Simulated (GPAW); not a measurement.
# Ga chain with a Li atom on top of one atom: one junction, four ways to compute it

The conductance of a Ga chain with a Li atom on top of one atom at zero bias, for electrons of each energy, on one geometry (GPAW), by PBE and DZP basis; PBE and SZP basis; PBE and SZ basis; revPBE and DZP basis. SZ, SZP and DZP are atomic-orbital bases of growing size. The atoms stand where they were built, without relaxation. Both spins are treated alike.

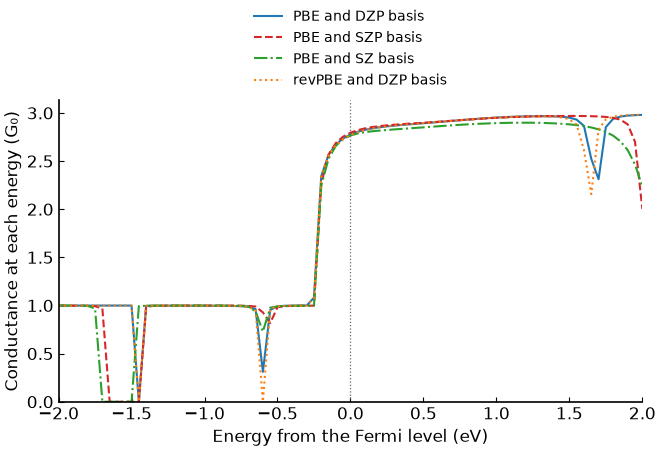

| run | conductance at the Fermi level (G₀ = 2e²/h) |
| --- | --- |
| PBE and DZP basis | 2.78 |
| PBE and SZP basis | 2.79 |
| PBE and SZ basis | 2.77 |
| revPBE and DZP basis | 2.77 |

At the Fermi level the conductances lie within 2 % of each other. The largest difference from the first one anywhere in the window is 1.00 G₀. Peaks and dips narrower than the step between energies can be missed or misdrawn.

Measured cost of this study's runs, whether or not they are used above (GPAW, transmission, LiGa11, 12 atoms, k-mesh 1×1×3, transverse mesh 1×1), all on 1 thread of Arm Neoverse V1, shared host:

| level | basis | wall time |
| --- | --- | --- |
| PBE, LCAO | dzp | 39 s |
| PBE, LCAO | szp(dzp) | 33 s |
| PBE, LCAO | sz(dzp) | 23 s |
| revPBE, LCAO | dzp | 38 s |
